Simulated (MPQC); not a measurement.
**BNH3O (SMILES N[B]O) at 5 levels**

Wanted: a comparison of 5 runs (UHF/STO-3G, UHF/3-21G, UHF/def2-SVP, UHF/6-311G**, UPBE0/def2-SVP) of BNH3O. 

The results are computed with MPQC 2.3.1.

**1. The system as given**

The species is BNH3O (6 atoms), meant as a doublet with charge 0. SMILES: `N[B]O`. The coordinates come from a PBE0-D4/def2-TZVP relaxation. This is one conformer, not always the lowest.

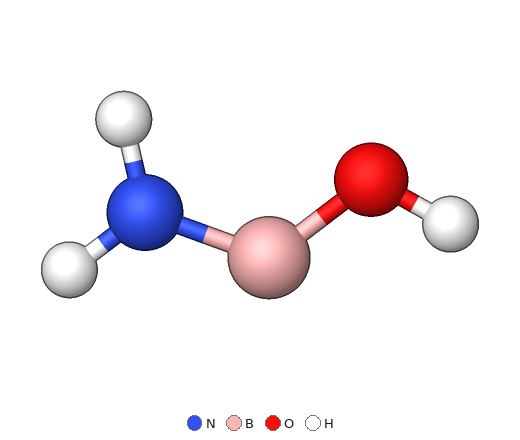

The structure, seen from a chosen angle (nitrogen blue, boron pink, oxygen red, hydrogen white).

**2. Energy and gradient at UHF/STO-3G (run 1)**

run.in reads:

```
% emacs should use -*- KeyVal -*- mode
molecule<Molecule>: (
  symmetry = c1
  unit = angstrom
  { atoms geometry } = {
    N  [ -0.781300     0.184600    -0.560400 ]
    B  [ 0.032600    -0.490400     0.341500 ]
    O  [ 1.270200    -0.047100     0.684600 ]
    H  [ -1.694900    -0.139800    -0.815500 ]
    H  [ -0.498900     1.042700    -1.012000 ]
    H  [ 1.714300    -0.614000     1.315700 ]
  }
)
basis<GaussianBasisSet>: (
  name = "STO-3G"
  molecule = $:molecule
  basisdir = "."
  puream = yes
)
mpqc: (
  checkpoint = no
  savestate = no
  restart = no
  do_energy = yes
  do_gradient = yes
  optimize = no
  mole<UHF>: (
    molecule = $:molecule
    basis = $:basis
    total_charge = 0
    multiplicity = 2
    memory = 1000000000
    print_evals = yes
    print_npa = yes
    maxiter = 120
    value_accuracy = 1e-08
    guess_wavefunction<UHF>: (
      molecule = $:molecule
      total_charge = 0
      multiplicity = 2
      memory = 1000000000
      value_accuracy = 1e-3
      basis<GaussianBasisSet>: (
        name = "3-21G"
        molecule = $:molecule
      )
    )
  )
)
```

The basis set STO-3G is read from a file made from the Basis Set Exchange's data (not shown).

The run is started by

```bash
$ mpqc -o run.out run.in
```

What it wrote:

```text
MPQC: Massively Parallel Quantum Chemistry
[...]
      USCF::init: total charge = 0
[...]
      iter     1 energy = -153.2195602773 delta = 1.78046e-01
[...]
  <S^2>      = 0.754188
  total scf energy = -153.6993600811
[...]
Value of the MolecularEnergy: -153.6993600811
  Gradient of the MolecularEnergy:
      1   -0.0188218289
      2   -0.0004220318
      3   -0.0096337006
      4    0.0001346976
      5    0.0134658359
      6   -0.0093630559
      7    0.0130994377
      8   -0.0280282189
      9    0.0265325302
     10    0.0133426494
     11    0.0019665155
     12    0.0056693834
[...]
      symmetry = c1
[...]
      nbasis = 18
[...]
    nalpha = 12
    nbeta = 11
[...]
```

It took 0.28 s on 1 thread of AMD EPYC 7B13 (Zen 3), shared host.

**3. Energy and forces at UHF/3-21G (run 2)**

mol.in reads:

```
% BH3NO
molecule<Molecule>: (
   symmetry = c1
   unit = bohr
   { atoms geometry } = {
      N  [ -1.47644302 0.34884344 -1.05900252 ]
      B  [ 0.06160507 -0.92672169 0.64534147 ]
      O  [ 2.40033012 -0.08900610 1.29370650 ]
      H  [ -3.20289681 -0.26418371 -1.54107165 ]
      H  [ -0.94278436 1.97041743 -1.91240284 ]
      H  [ 3.23955750 -1.16029184 2.48631266 ]
   }
)
basis<GaussianBasisSet>: (
   name = "3-21G"
   molecule = $:molecule
   basisdir = "."
   puream = yes
)
mpqc: (
   checkpoint = no
   savestate = no
   restart = no
   do_energy = yes
   do_gradient = yes
   optimize = no
   mole<UHF>: (
      molecule = $:molecule
      basis = $:basis
      total_charge = 0
      multiplicity = 2
      memory = 1000000000
      print_evals = yes
      print_npa = yes
      maxiter = 120
      value_accuracy = 1e-08
      guess_wavefunction<ExtendedHuckelWfn>: (
         molecule = $:molecule
         total_charge = 0
         multiplicity = 2
         basis<GaussianBasisSet>: (
            name = "STO-3G"
            molecule = $:molecule
         )
      )
   )
)
```

The basis set 3-21G is read from a file made from the Basis Set Exchange's data (not shown).

The run is started by

```bash
$ mpqc -o mol.out mol.in
```

What it wrote:

```text
MPQC: Massively Parallel Quantum Chemistry
[...]
  USCF::init: total charge = 0
[...]
  iter     1 energy = -151.6771117412 delta = 1.78006e-01
[...]
  <S^2>      = 0.753959
  total scf energy = -154.9172639608
[...]
Value of the MolecularEnergy: -154.9172639608
  Gradient of the MolecularEnergy:
      1    0.0131133382
      2   -0.0089988512
      3    0.0132263197
      4    0.0163186622
      5    0.0086993363
      6    0.0025167560
      7   -0.0170480449
      8   -0.0022402808
      9   -0.0074259932
     10   -0.0037967919
     11   -0.0017843926
     12   -0.0007522583
[...]
      symmetry = c1
[...]
      nbasis = 33
[...]
    nalpha = 12
    nbeta = 11
[...]
```

Run time: 0.73 s. Hardware: 1 thread of AMD EPYC 7B13 (Zen 3), shared host.

Runs 3 to 4 aren't shown in full; the table further down has their settings and results.

**4. Energy and forces at UPBE0/def2-SVP (run 5)**

run.in reads:

```
molecule<Molecule>: (
   symmetry = c1
   unit = bohr
   { atoms geometry } = {
      N  [ -1.47644302 0.34884344 -1.05900252 ]
      B  [ 0.06160507 -0.92672169 0.64534147 ]
      O  [ 2.40033012 -0.08900610 1.29370650 ]
      H  [ -3.20289681 -0.26418371 -1.54107165 ]
      H  [ -0.94278436 1.97041743 -1.91240284 ]
      H  [ 3.23955750 -1.16029184 2.48631266 ]
   }
)
basis<GaussianBasisSet>: (
   name = "def2-SVP"
   molecule = $:molecule
   basisdir = "."
   puream = yes
)
mpqc: (
   checkpoint = no
   savestate = no
   restart = no
   do_energy = yes
   do_gradient = yes
   optimize = no
   mole<UKS>: (
      molecule = $:molecule
      basis = $:basis
      total_charge = 0
      multiplicity = 2
      memory = 1000000000
      print_evals = yes
      print_npa = yes
      maxiter = 120
      value_accuracy = 1e-08
      functional<SumDenFunctional>: (
         a0 = 0.25
         coefs = [ 0.75 1 ]
         funcs: [ <PBEXFunctional>: () <PBECFunctional>: () ]
      )
      integrator<RadialAngularIntegrator>: ( grid = xfine )
      guess_wavefunction<UHF>: (
         molecule = $:molecule
         total_charge = 0
         multiplicity = 2
         memory = 1000000000
         value_accuracy = 1e-3
         basis<GaussianBasisSet>: (
            name = "STO-2G"
            molecule = $:molecule
         )
      )
   )
)
```

The basis set def2-SVP is read from a file made from the Basis Set Exchange's data (not shown).

The run is started by

```bash
$ mpqc run.in > run.out
```

What it wrote:

```text
MPQC: Massively Parallel Quantum Chemistry
[...]
      USCF::init: total charge = 0
[...]
      iter     1 energy = -148.4459983697 delta = 4.18344e-01
[...]
  Integrated electron density error = -0.000500566732
  iter     1 energy = -156.0642590382 delta = 1.17417e-01
  Integrated electron density error = -0.000861490835
  iter     2 energy = -156.3318806557 delta = 2.38205e-02
[...]
  Integrated electron density error = 0.000000812729
  iter    21 energy = -156.3539820253 delta = 4.24437e-08
  Integrated electron density error = 0.000000812729
  iter    22 energy = -156.3539820253 delta = 1.69866e-08
  Integrated electron density error = 0.000000812729
  iter    23 energy = -156.3539820253 delta = 1.35357e-08
[...]
  <S^2>      = 0.752499
  total scf energy = -156.3539820253
[...]
  Integrated electron density error = 0.000000812509
  Total Gradient:
[...]
Value of the MolecularEnergy: -156.3539820253
  Gradient of the MolecularEnergy:
      1   -0.0012525913
      2    0.0016576985
      3   -0.0018170536
      4   -0.0033236403
      5    0.0006762483
      6   -0.0022388032
      7    0.0014987538
      8   -0.0015499343
      9    0.0018793279
     10    0.0054950936
     11    0.0017608560
     12    0.0016706776
[...]
        symmetry = c1
[...]
        nbasis = 57
[...]
      nalpha = 12
      nbeta = 11
[...]
```

It took 53 s on 1 thread of AMD EPYC 7B13 (Zen 3), shared host; peak memory 0.27 GiB.

**5. All runs side by side**

```tsv
run	level	starting guess	integration grid	energy (Eh)	⟨S²⟩	largest force (eV/Å)	wall time
1	UHF/STO-3G	3-21G	–	-153.699360	0.754	2.096	0.28 s
2	UHF/3-21G	huckel STO-3G	–	-154.917264	0.754	1.064	0.73 s
3	UHF/def2-SVP	huckel STO-3G	–	-155.661684	0.754	0.860	4.5 s
4	UHF/6-311G**	STO-3G	–	-155.822563	0.754	1.078	16 s
5	UPBE0/def2-SVP	STO-2G	xfine	-156.353982	0.752	0.309	53 s
```

**6. Summary of results**

| quantity | value |
| --- | --- |
| run 5: total energy | -156.35398 Eh |
| run 5: ⟨S²⟩ | 0.752 |
| run 5: largest force on an atom | 0.309 eV/Å |

In run 1 the basis is minimal, so the values are rough. All runs together took 75 s, the longest 53 s.
